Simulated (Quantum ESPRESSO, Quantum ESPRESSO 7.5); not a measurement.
**Thickness dependence of 2H-WTe2**

What does each added layer of 2H-WTe2 bring in screening, and what does it do to the gap?

Calculated with Quantum ESPRESSO 7.5; plane-wave DFT, PBE, GBRV ultrasoft pseudopotentials (geometry by pw.x at PBE-D3(BJ), GBRV ultrasoft).

## 1. The structure

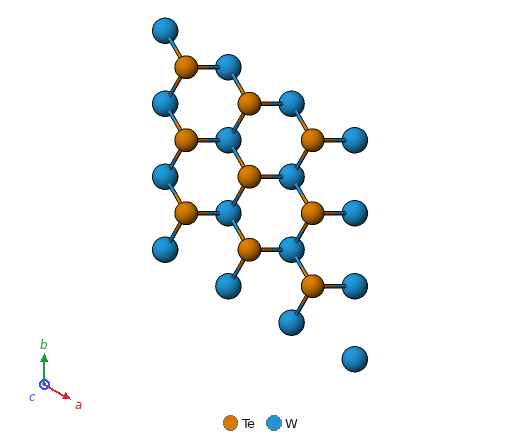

Start, viewed from above; tellurium orange, tungsten blue. 3×3×1 cells are drawn. Bonds to atoms that aren't drawn are left out. Some periodic images of atoms are drawn too.

The cell holds 3 atoms: 2 Te and 1 W. Its edges and angles: a = 3.550 Å, b = 3.550 Å, c = 20.984 Å, α = 90.0°, β = 90.0°, γ = 120.0°. It derives from WTe2. Vacuum lies along c.

Coordinates:

```cif
data_structure
_symmetry_space_group_name_H-M 'P 1'
_symmetry_Int_Tables_number 1
_cell_length_a 3.5500
_cell_length_b 3.5500
_cell_length_c 20.9836
_cell_angle_alpha 90.000
_cell_angle_beta 90.000
_cell_angle_gamma 120.000
_cell_volume 229.02
loop_
_atom_site_label
_atom_site_type_symbol
_atom_site_fract_x
_atom_site_fract_y
_atom_site_fract_z
_atom_site_occupancy
Te1 Te 0.33333 0.66667 0.40508 1
W2 W 0.00000 0.00000 0.50000 1
Te3 Te 0.33333 0.66667 0.59492 1
```

## 2. Variable-cell relaxation, 1 layer

Cell and atoms are relaxed with a D3(BJ) correction; only the in-plane cell moves (cell_dofree = 2Dxy), and the cutoff is raised for the stress.

The input, n1.relax.in:

```
&control
  prefix = 'n1.relax'
  outdir = './out'
  pseudo_dir = './pseudo'
  nstep = 50
  forc_conv_thr = 0.0004
  calculation = 'vc-relax'
  etot_conv_thr = 1e-06
/
&system
  ibrav = 0
  nat = 3
  ntyp = 2
  ecutwfc = 50
  ecutrho = 250
  vdw_corr = 'grimme-d3'
  dftd3_version = 4
  occupations = 'smearing'
  smearing = 'fd'
  degauss = 0.004
/
&electrons
  conv_thr = 1e-09
  mixing_beta = 0.4
  electron_maxstep = 120
  mixing_mode = 'plain'
/
&ions
/
&cell
  cell_dofree = '2Dxy'
  press_conv_thr = 0.3
/
ATOMIC_SPECIES
  Te  127.6000  te_pbe_v1.uspp.F.UPF
  W   183.8400  w_pbe_v1.2.uspp.F.UPF
CELL_PARAMETERS angstrom
  3.55000000000000 0.00000000000000 0.00000000000000
  -1.77500000000000 3.07439018343476 0.00000000000000
  0.00000000000000 0.00000000000000 20.98363184376602
ATOMIC_POSITIONS crystal
  Te  0.333333333333 0.666666666667 0.405077636859
  W   0.000000000000 0.000000000000 0.500000000000
  Te  0.333333333333 0.666666666667 0.594922363141
K_POINTS automatic
  12 12 1 0 0 0
```

Command:

```bash
OMP_NUM_THREADS=1 mpirun -n 8 pw.x -nk 8 -in n1.relax.in > n1.relax.out
```

The log of the run:

```text
Program PWSCF v.7.5 starts
[citation notice left out]

     Parallel version (MPI & OpenMP), running on       8 processor cores
     Number of MPI processes:                 8
     Threads/MPI process:                     1

     MPI processes distributed on     1 nodes
[...]
Current dimensions of program PWSCF are:
     Max number of different atomic species (ntypx) = 10
     Max number of k-points (npk) =  40000
     Max angular momentum in pseudopotentials (lmaxx) =  4
     Message from routine setup:
     using ibrav=0 with symmetry is DISCOURAGED, use correct ibrav instead

     K-points division:     npool     =       8
     Subspace diagonalization in iterative solution of the eigenvalue problem:
     a serial algorithm will be used

     G-vector sticks info
     --------------------
     sticks:   dense  smooth     PW     G-vecs:    dense   smooth      PW
     Sum         769     613    187               103063    73607   11959

     Using Slab Decomposition

     bravais-lattice index     =            0
     lattice parameter (alat)  =       6.7085  a.u.
     unit-cell volume          =    1545.4843 (a.u.)^3
     number of atoms/cell      =            3
     number of atomic types    =            2
     number of electrons       =        26.00
     number of Kohn-Sham states=           17
     kinetic-energy cutoff     =      50.0000  Ry
     charge density cutoff     =     250.0000  Ry
     scf convergence threshold =      1.0E-09
     mixing beta               =       0.4000
     number of iterations used =            8  plain     mixing
     energy convergence thresh.=      1.0E-06
     force convergence thresh. =      4.0E-04
     press convergence thresh. =      3.0E-01
     Exchange-correlation= SLA  PW   PBE  PBE
                           (   1   4   3   4   0   0   0)
     nstep                     =           50

     celldm(1)=   6.708528  celldm(2)=   0.000000  celldm(3)=   0.000000
     celldm(4)=   0.000000  celldm(5)=   0.000000  celldm(6)=   0.000000

     crystal axes: (cart. coord. in units of alat)
               a(1) = (   1.000000   0.000000   0.000000 )
               a(2) = (  -0.500000   0.866025   0.000000 )
               a(3) = (   0.000000   0.000000   5.910882 )

     reciprocal axes: (cart. coord. in units 2 pi/alat)
               b(1) = (  1.000000  0.577350 -0.000000 )
               b(2) = (  0.000000  1.154701  0.000000 )
               b(3) = (  0.000000 -0.000000  0.169179 )

     PseudoPot. # 1 for Te read from file:
     ./pseudo/te_pbe_v1.uspp.F.UPF
     Pseudo is Ultrasoft + core correction, Zval =  6.0
     Generated by new atomic code, or converted to UPF format
     Using radial grid of  891 points,  5 beta functions with:
                l(1) =   0
                l(2) =   0
                l(3) =   1
                l(4) =   1
                l(5) =   2
     Q(r) pseudized with  6 coefficients,  rinner =    1.800   1.800   1.800
                                                       1.800   1.800

     PseudoPot. # 2 for W  read from file:
     ./pseudo/w_pbe_v1.2.uspp.F.UPF
     Pseudo is Ultrasoft + core correction, Zval = 14.0
     Generated by new atomic code, or converted to UPF format
     Using radial grid of  923 points,  8 beta functions with:
                l(1) =   0
                l(2) =   0
                l(3) =   0
                l(4) =   1
                l(5) =   1
                l(6) =   2
                l(7) =   2
                l(8) =   3
     Q(r) pseudized with  6 coefficients,  rinner =    1.350   1.350   1.350
                                                       1.350   1.350   1.350
                                                       1.350

     atomic species   valence    mass     pseudopotential
     Te                6.00   127.60000     Te( 1.00)
     W                14.00   183.84000     W ( 1.00)

     12 Sym. Ops. (no inversion) found

   Cartesian axes

     site n.     atom                  positions (alat units)
         1        Te     tau(   1) = (  -0.0000000   0.5773503   2.3943662  )
         2        W      tau(   2) = (   0.0000000   0.0000000   2.9554411  )
         3        Te     tau(   3) = (  -0.0000000   0.5773503   3.5165160  )

     --------------------------------------------
     DFT-D3 Dispersion Correction (3-body terms):
     --------------------------------------------
       Reference C6 values for interpolation:

         atom   Coordination number   C6
         Te         0.000           851.07
         Te         0.981           850.20
         Te         1.964           837.16
         W          0.000          1628.72
         W          1.929          1086.81
         W         10.915           796.19

       Values used:

         atom   Coordination number  R0_AB[au]  C6      C8
         Te         4.229            3.676    837.16  84978.05
         W          6.942            3.766    796.19 128250.55
         Te         4.229            3.676    837.16  84978.05

         Molecular C6 ( Ry / a.u.^6 ) =      7408.31

     number of k points=    19  Fermi-Dirac smearing, width (Ry)=  0.0040
                       cart. coord. in units 2pi/alat
        k(    1) = (   0.0000000   0.0000000   0.0000000), wk =   0.0138889
        k(    2) = (   0.0000000   0.0962250   0.0000000), wk =   0.0833333
        k(    3) = (   0.0000000   0.1924501   0.0000000), wk =   0.0833333
        k(    4) = (   0.0000000   0.2886751   0.0000000), wk =   0.0833333
        k(    5) = (   0.0000000   0.3849002   0.0000000), wk =   0.0833333
        k(    6) = (   0.0000000   0.4811252   0.0000000), wk =   0.0833333
        k(    7) = (   0.0000000  -0.5773503   0.0000000), wk =   0.0416667
        k(    8) = (   0.0833333   0.1443376   0.0000000), wk =   0.0833333
        k(    9) = (   0.0833333   0.2405626   0.0000000), wk =   0.1666667
        k(   10) = (   0.0833333   0.3367877   0.0000000), wk =   0.1666667
[...]
k(   19) = (   0.3333333   0.5773503   0.0000000), wk =   0.0277778

     Dense  grid:   103063 G-vectors     FFT dimensions: (  36,  36, 200)

     Smooth grid:    73607 G-vectors     FFT dimensions: (  32,  32, 180)

     Estimated max dynamical RAM per process >     172.95 MB

     Estimated total dynamical RAM >       1.18 GB

     Initial potential from superposition of free atoms

     starting charge      25.8992, renormalised to      26.0000

     negative rho (up, down):  6.226E-02 0.000E+00
     Starting wfcs are   21 randomized atomic wfcs

     total cpu time spent up to now is        1.5 secs

[...]
atom    1 type  1   force =     0.00000000   -0.00000000    0.06105495
     atom    2 type  2   force =     0.00000000    0.00000000    0.00000000
     atom    3 type  1   force =    -0.00000000    0.00000000   -0.06105495

     Total force =     0.086345     Total SCF correction =     0.000045

     Computing stress (Cartesian axis) and pressure

     negative rho (up, down):  6.744E-02 0.000E+00
          total   stress  (Ry/bohr**3)                   (kbar)     P=      -26.44
  -0.00012106  -0.00000000  -0.00000000          -17.81       -0.00       -0.00
  -0.00000000  -0.00012106   0.00000000           -0.00      -17.81        0.00
   0.00000000  -0.00000000  -0.00029698            0.00       -0.00      -43.69

     Energy error            =      1.3E-02 Ry
     Gradient error          =      6.1E-02 Ry/Bohr
     Cell gradient error     =      1.8E+01 kbar

     number of scf cycles    =   2
     number of bfgs steps    =   1

     enthalpy           old  =    -212.2012317760 Ry
     enthalpy           new  =    -212.2139685940 Ry

     CASE: enthalpy          _new < enthalpy          _old

     new trust radius        =       0.0861049958 bohr
     new conv_thr            =       0.0000000010 Ry

     new unit-cell volume =   1519.83227 a.u.^3 (   225.21591 Ang^3 )
     density =      3.23709 g/cm^3

CELL_PARAMETERS (angstrom)
   3.520415187   0.000000000   0.000000000
  -1.760207594   3.048768984   0.000000000
   0.000000000   0.000000000  20.983631844

ATOMIC_POSITIONS (crystal)
Te               0.3333333333        0.6666666667        0.4092231227
W                0.0000000000        0.0000000000        0.5000000000
Te               0.3333333333        0.6666666667        0.5907768773

[...]
NEW-OLD atomic charge density approx. for the potential
     New effective cutoffs (rho, wfc):  253.99   50.83

     negative rho (up, down):  6.762E-02 0.000E+00

     total cpu time spent up to now is       26.9 secs

     per-process dynamical memory:   107.4 Mb

     Self-consistent Calculation

     iteration #  1     ecut=    50.00 Ry     beta= 0.40
     Davidson diagonalization with overlap
     ethr =  1.00E-06,  avg # of iterations =  8.4

     negative rho (up, down):  6.761E-02 0.000E+00

     total cpu time spent up to now is       28.8 secs

     total energy              =    -212.22308942 Ry
     estimated scf accuracy    <       0.00198724 Ry

[...]
iteration # 10     ecut=    50.00 Ry     beta= 0.40
[...]
negative rho (up, down):  6.760E-02 0.000E+00

[...]
End of self-consistent calculation

[...]
the Fermi energy is     1.0009 ev

!    total energy              =    -212.22388569 Ry
     estimated scf accuracy    <          1.9E-10 Ry
     smearing contrib. (-TS)   =      -0.00000033 Ry
     internal energy E=F+TS    =    -212.22388535 Ry

     The total energy is F=E-TS. E is the sum of the following terms:
     one-electron contribution =    -904.95869465 Ry
     hartree contribution      =     452.86560520 Ry
     xc contribution           =     -70.07612190 Ry
     ewald contribution        =     310.02743847 Ry
     DFT-D3 Dispersion         =      -0.08211247 Ry

     convergence has been achieved in  10 iterations

     negative rho (up, down):  6.760E-02 0.000E+00

     Forces acting on atoms (cartesian axes, Ry/au):

     atom    1 type  1   force =    -0.00000000   -0.00000000    0.03907189
     atom    2 type  2   force =     0.00000000    0.00000000    0.00000000
     atom    3 type  1   force =    -0.00000000    0.00000000   -0.03907189

     Total force =     0.055256     Total SCF correction =     0.000033

     Computing stress (Cartesian axis) and pressure

     negative rho (up, down):  6.760E-02 0.000E+00
          total   stress  (Ry/bohr**3)                   (kbar)     P=      -15.93
  -0.00006823   0.00000000  -0.00000000          -10.04        0.00       -0.00
  -0.00000000  -0.00006823   0.00000000           -0.00      -10.04        0.00
   0.00000000  -0.00000000  -0.00018836            0.00       -0.00      -27.71

     Energy error            =      9.9E-03 Ry
     Gradient error          =      3.9E-02 Ry/Bohr
     Cell gradient error     =      1.0E+01 kbar

     number of scf cycles    =   3
     number of bfgs steps    =   2

     enthalpy           old  =    -212.2139685940 Ry
     enthalpy           new  =    -212.2238856864 Ry

     CASE: enthalpy          _new < enthalpy          _old

     new trust radius        =       0.1291574937 bohr
     new conv_thr            =       0.0000000010 Ry

     new unit-cell volume =   1502.04606 a.u.^3 (   222.58026 Ang^3 )
     density =      3.27542 g/cm^3

CELL_PARAMETERS (angstrom)
   3.499755297   0.000000000   0.000000000
  -1.749877648   3.030876994   0.000000000
   0.000000000   0.000000000  20.983631844

ATOMIC_POSITIONS (crystal)
Te               0.3333333333        0.6666666667        0.4124802901
W                0.0000000000        0.0000000000        0.5000000000
Te               0.3333333333        0.6666666667        0.5875197099

[...]
NEW-OLD atomic charge density approx. for the potential
     New effective cutoffs (rho, wfc):  256.96   51.43

     negative rho (up, down):  6.784E-02 0.000E+00

     total cpu time spent up to now is       40.9 secs

     per-process dynamical memory:   107.4 Mb

[...]
!    total energy              =    -212.22949180 Ry
[...]
Total force =     0.000518     Total SCF correction =     0.000009
[...]
number of bfgs steps    =   3
[...]
new trust radius        =       0.0058606238 bohr
[...]
!    total energy              =    -212.22953601 Ry
[...]
Total force =     0.002088     Total SCF correction =     0.000002
[...]
number of bfgs steps    =   4
[...]
new trust radius        =       0.0064466862 bohr
[...]
!    total energy              =    -212.22957701 Ry
[...]
Total force =     0.002998     Total SCF correction =     0.000006
[...]
number of bfgs steps    =   5
[...]
new trust radius        =       0.0096700293 bohr
[...]
!    total energy              =    -212.22963318 Ry
[...]
Total force =     0.003235     Total SCF correction =     0.000005
[...]
number of bfgs steps    =   6
[...]
new trust radius        =       0.0145050439 bohr
[...]
!    total energy              =    -212.22969663 Ry
[...]
Total force =     0.002540     Total SCF correction =     0.000002
[...]
number of bfgs steps    =   7
[...]
new trust radius        =       0.0146354616 bohr
[...]
!    total energy              =    -212.22972404 Ry
[...]
Total force =     0.000803     Total SCF correction =     0.000007
[...]
number of bfgs steps    =   8
[...]
new trust radius        =       0.0012106389 bohr
[...]
!    total energy              =    -212.22972497 Ry
[...]
Total force =     0.000293     Total SCF correction =     0.000001
[...]
Self-consistent Calculation

     iteration #  1     ecut=    50.00 Ry     beta= 0.40
     Davidson diagonalization with overlap
     ethr =  1.00E-06,  avg # of iterations = 13.2

     negative rho (up, down):  6.460E-02 0.000E+00

     total cpu time spent up to now is      130.1 secs

     total energy              =    -212.17458138 Ry
     estimated scf accuracy    <       0.17026689 Ry

[...]
iteration #  9
[key lines of the parts left out:]
total energy              =    -212.22965800 Ry
the Fermi energy is     0.9753 ev
convergence has been achieved in   7 iterations
```

It took 2.5 min on 8 MPI ranks of Arm Neoverse V1, shared host; peak memory 1.8 GiB; 20 min of CPU time.

Step by step:

```
step  energy less that of the first step (eV)  largest force (eV/Å)  volume (Å³)
   1                                   0.0000                2.0126       229.02
   2                                  -0.1733                1.5698       227.15
   3                                  -0.3082                1.0046       225.22
   4                                  -0.3845                0.0094       222.58
   5                                  -0.3851                0.0380       222.92
   6                                  -0.3857                0.0545       223.29
   7                                  -0.3864                0.0588       223.84
   8                                  -0.3873                0.0462       224.68
   9                                  -0.3877                0.0146       225.53
  10                                  -0.3877                0.0053       225.53
  11                                  -0.3868                0.0054       225.53
```

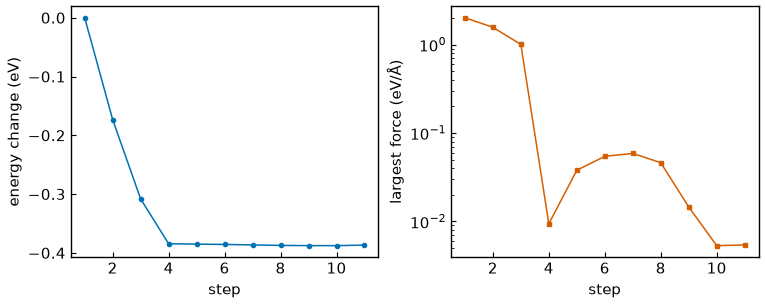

Energy and largest force along the relaxation.

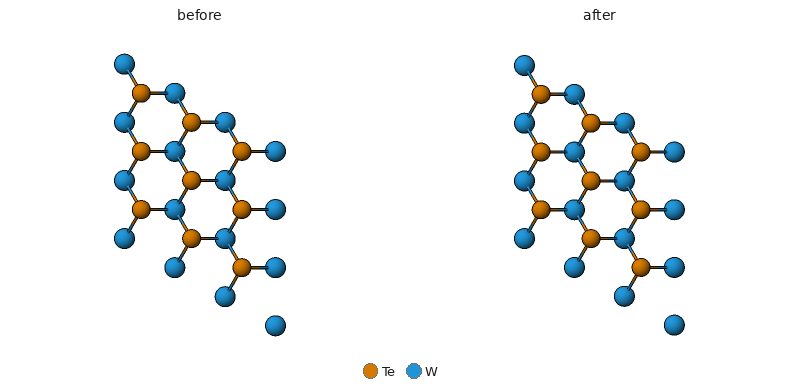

Before and after, at one scale. Bonds to atoms that aren't drawn are left out.

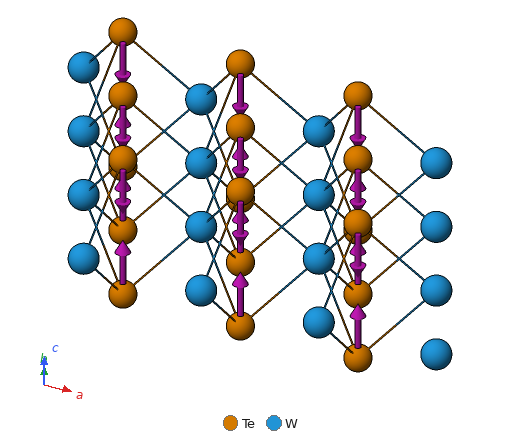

Displacements in the relaxation, exaggerated, measured against the changing cell; the longest in the cell stands for 0.16 Å. Bonds to atoms that aren't drawn are left out. 3×3×1 cells are drawn. Some periodic images of atoms are drawn too.

```
cell as run  before  after  change
      a (Å)   3.550  3.523  -0.8 %
      b (Å)   3.550  3.523  -0.8 %
```

The atoms that moved most (Å, along periodic axes as changes of fractional coordinates times the final cell, across vacuum about the mean position):

```
atom     dx     dy      dz  length
 Te3  0.000  0.000  -0.164   0.164
 Te1  0.000  0.000   0.164   0.164
```

Final coordinates:

```xyz
3
Lattice="3.5228 0.0000 0.0000 -1.7614 3.0509 0.0000 0.0000 0.0000 20.9836" Properties=species:S:1:pos:R:3
Te    0.0000    2.0339    8.6639
W     0.0000    0.0000   10.4918
Te    0.0000    2.0339   12.3197
```

 The last row is no step: it is a fresh SCF in the final cell with a new plane-wave basis, +1 meV from the row before.

Numbers from this step:

```
free energy  : -2887.5316 eV
Fermi energy : 0.9753 eV
```

(Part 1 of 8 ends here.)

[Logs are printed without paths, hosts, clocks, repeated set-up lines and the standing remarks that a program may print on its own settings, such as how far it seeks lower states.]

[Hosts, paths, dates, database ids (printed as entryN), source tags and the programs' standing remarks are cut or masked in the printed files.]

[Maps of the electrostatic potential energy from the unnamed code leave out the sawtooth potential of an applied field or a dipole correction, so their vacuum need not be flat; planar profiles and work functions include it.]
